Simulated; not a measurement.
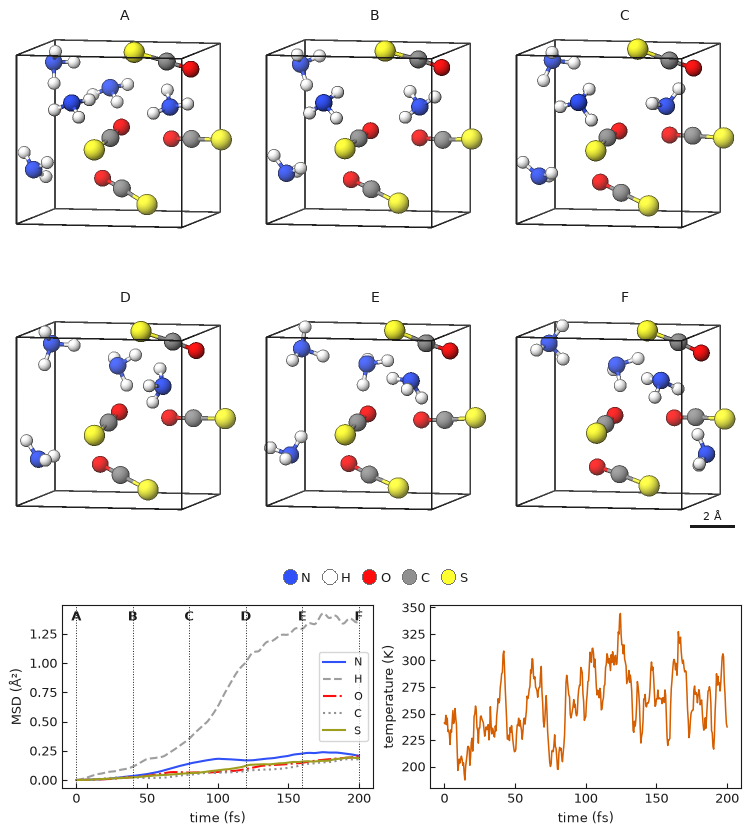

A Born-Oppenheimer molecular dynamics run of a periodic cell with 4 NH3 + 4 OCS at 1.049 g/cm³, 200 fs long. It starts from the last geometry of an earlier run, with fresh velocities. Frames (A at 0 fs, B at 40 fs, C at 80 fs, D at 120 fs, E at 160 fs, F at 200 fs) and the history of the run. A ball-and-stick model of the simulation cell, seen from a free direction. Atoms that leave the cell re-enter on the other side.

Theory: DFT PBE-D3(BJ), scalar-relativistic, plane waves, PAW. Settings: plane-wave cutoff 420 eV; k-point mesh 1 × 1 × 1; Fermi-Dirac smearing 0.05 eV; low-accuracy preset; Langevin thermostat (NVT); set temperature 250 K; time step 0.5 fs; friction 0.02 per fs.

Input file:
```yaml
accuracy: low
crystal:
  lattice:
    - [7.872994, 0.0, 0.0]
    - [0.0, 7.872994, 0.0]
    - [0.0, 0.0, 7.872994]
  atoms:
    - { symbol: "N", position: [1.04554991, 0.75124885, 0.88771675] }
    - { symbol: H, position: [1.05744218, 0.70903446, 0.76579431] }
    - { symbol: H, position: [1.15022995, 0.82552335, 0.88278652] }
    - { symbol: H, position: [1.0799102, 0.64811893, 0.95979751] }
    - { symbol: "N", position: [0.80404266, 0.51812848, 0.65821988] }
    - { symbol: H, position: [0.7251685, 0.42494623, 0.62815484] }
    - { symbol: H, position: [0.92253914, 0.46902661, 0.68307886] }
    - { symbol: H, position: [0.76773047, 0.603261, 0.75017458] }
    - { symbol: "N", position: [0.97993595, 0.50876948, 0.27092756] }
    - { symbol: H, position: [0.912025, 0.55771701, 0.36686449] }
    - { symbol: H, position: [1.0785937, 0.44186085, 0.32143238] }
    - { symbol: H, position: [1.03047048, 0.61298197, 0.22103427] }
    - { symbol: "N", position: [0.33366351, -0.01708673, 0.72088456] }
    - { symbol: H, position: [0.39469289, -0.09912569, 0.64523215] }
    - { symbol: H, position: [0.22052582, 0.01836333, 0.67421875] }
    - { symbol: H, position: [0.41656993, 0.08150233, 0.73285215] }
    - { symbol: O, position: [0.48674583, 0.61860907, 0.52401927] }
    - { symbol: C, position: [0.45084079, 0.48388132, 0.47075805] }
    - { symbol: S, position: [0.39536857, 0.30292827, 0.41571686] }
    - { symbol: O, position: [0.32680338, 0.81312513, 0.19996268] }
    - { symbol: C, position: [0.45723376, 0.75399345, 0.14769318] }
    - { symbol: S, position: [0.62548646, 0.68541093, 0.06182376] }
    - { symbol: O, position: [0.69130937, 1.04097958, 0.42051756] }
    - { symbol: C, position: [0.82731823, 0.97744609, 0.42826296] }
    - { symbol: S, position: [1.01947405, 0.92567846, 0.43224281] }
    - { symbol: O, position: [0.9974811, 0.23044326, 0.91272204] }
    - { symbol: C, position: [0.8560684, 0.21028626, 0.95685908] }
    - { symbol: S, position: [0.6637351, 0.19101956, 1.00934544] }
basis:
  ecutwfc: 420.0
kpoints:
  mp_grid: { grid: [1, 1, 1] }
hamiltonian:
  xc: pbe
  dispersion: d3bj
scf:
  occupations: { method: fermi_dirac, width: 0.05 }
  lower_state_search: "off"
md:
  timestep: 0.5
  n_steps: 400
  ensemble: nvt_langevin
  temperature: 250.0
  initial_velocities: maxwell_boltzmann
  seed: 291840
  friction: 0.02
```

Run as
```bash
dft run input.yaml --threads 1 --pin off --max-ram 3072MiB --backend cpu --events-out ev --progress --plain --runs-dir out
```

Question: Describe the run.

Answer: Over the second half the temperature averages 274 K (spread ±26 K). The potential energy in the second half lies on average 3.5 meV per atom above the first frame. Root-mean-square distances from the starting positions over the second half, with the common drift of all atoms taken out: H 1.09 Å, N 0.45 Å, S 0.38 Å, O 0.37 Å, C 0.34 Å. The heavy atoms stay within a fraction of a molecule's size of their starting places, while the hydrogen atoms travel further, as molecules turn; so short a run doesn't tell a liquid from a solid.

Limits of the set-up: the program's low-accuracy preset was used; the periodic images lie only 7.9 Å apart, so the values are limited by the cell's size.

The run took 17 min on 1 thread of Arm Neoverse V1, with other jobs on the host, peak memory 0.49 GiB.
